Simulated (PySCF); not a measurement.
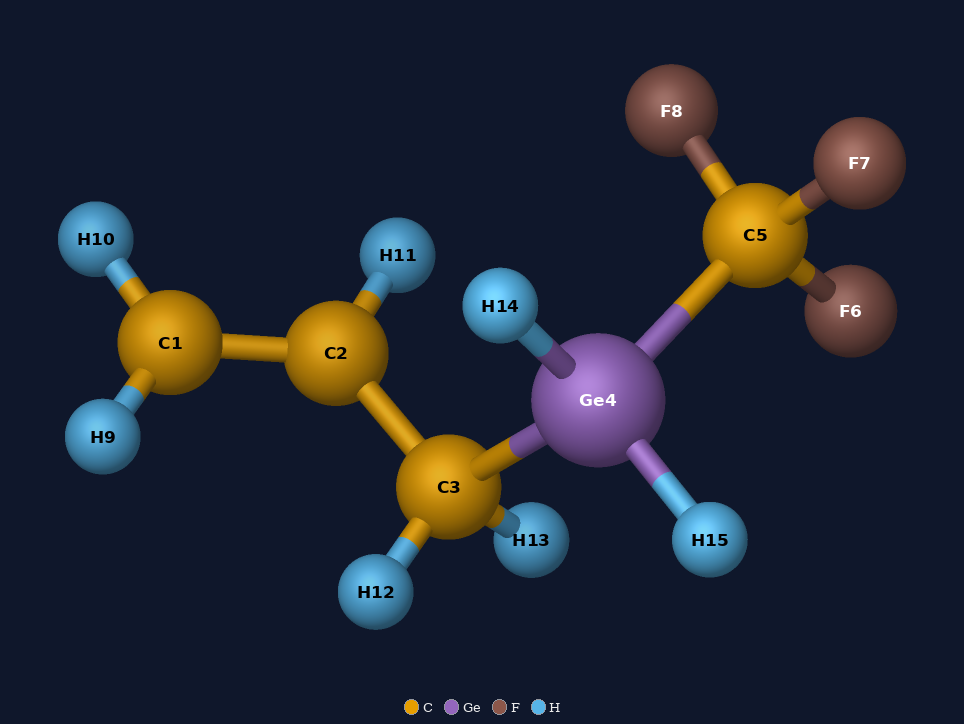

Computed geometry: PBE0-D3(BJ)/def2-SVP optimisation. No frequency run is at hand to confirm it as a minimum. Level of theory: B3LYP/pcJ-1 (pcSseg-1 on Ge) indirect spin-spin coupling, non-relativistic, gas phase (PySCF 2.14.0). Isotopes: 13C, 19F, 1H.

Give the spin–spin coupling constants of these pairs, with the number of bonds between them: C5/F8, C5/F6, F7/F8, C3/F7, C3/F8, F7/H15.

```csv
pair,bonds apart,J (Hz)
"C5, F8",1,−395.9
"C5, F6",1,−395.3
"F7, F8",2,80.1
"C3, F7",3,7.6
"C3, F8",3,−1.7
"F7, H15",3,−2.8
```

Density functionals are unreliable for couplings to fluorine, so those rows may be far off.

The PySCF run behind this (15 atoms in its input) took 2.3 min (wall time) on one thread of Arm Neoverse V1, with a peak memory of 1.3 GiB. The host was shared with other jobs.
